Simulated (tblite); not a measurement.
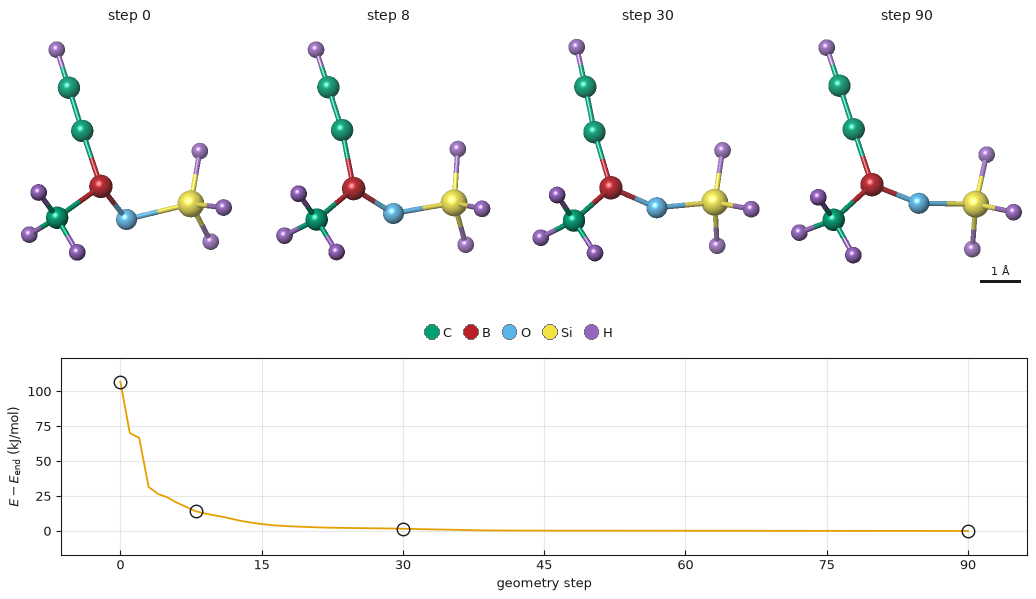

Frames of a relaxation of C₃H₇BOSi, marked on the history of the run. A ball-and-stick model, seen at a tilt.

Level of theory: GFN2-xTB geometry optimisation, gas phase in tblite 0.8.0. 

What happens along the run?

Answer. The atom that moves furthest after the best rigid fit is the O atom (0.75 Å). By element the largest moves are O 0.75 Å, H 0.45 Å, B 0.20 Å, Si 0.20 Å, C 0.17 Å. Among the contacts that change: B–O 1.465 → 1.326 Å, O–Si 1.686 → 1.608 Å, C–H 1.115 → 1.087 Å, B–C 1.555 → 1.530 Å. Among the angles between lasting bonds that change: B–O–Si 113.6° → 158.1°, O–Si–H 113.0° → 104.2°, H–C–H 114.6° → 106.5°. Among other motions, groups turn about O–Si by about 65°. The energy falls by 107.0 kJ/mol in 90 geometry steps. The run took 0.46 s on 1 thread of Arm Neoverse V1, with other jobs on the host. From step 0 to 8: the O atom moves most (0.31 Å), energy −92.9 kJ/mol. From step 8 to 30: the O atom moves most (0.29 Å), energy −12.5 kJ/mol. From step 30 to 90: an H atom moves most (0.23 Å), energy −1.58 kJ/mol.

| step | E − E(0), kJ/mol |
| --- | --- |
| 0 | 0.00 |
| 1 | -36.73 |
| 2 | -40.31 |
| 3 | -75.39 |
| 4 | -80.48 |
| 5 | -82.91 |
| 6 | -86.71 |
| 7 | -89.77 |
| 8 | -92.86 |
| 9 | -94.52 |
| 10 | -95.78 |
| 14 | -101.07 |
| 18 | -103.58 |
| 23 | -104.70 |
| 27 | -105.08 |
| 31 | -105.53 |
| 35 | -106.05 |
| 39 | -106.59 |
| 44 | -106.72 |
| 48 | -106.75 |
| 52 | -106.76 |
| 56 | -106.79 |
| 61 | -106.82 |
| 65 | -106.84 |
| 69 | -106.87 |
| 73 | -106.90 |
| 77 | -106.91 |
| 82 | -106.92 |
| 86 | -106.94 |
| 90 | -106.95 |
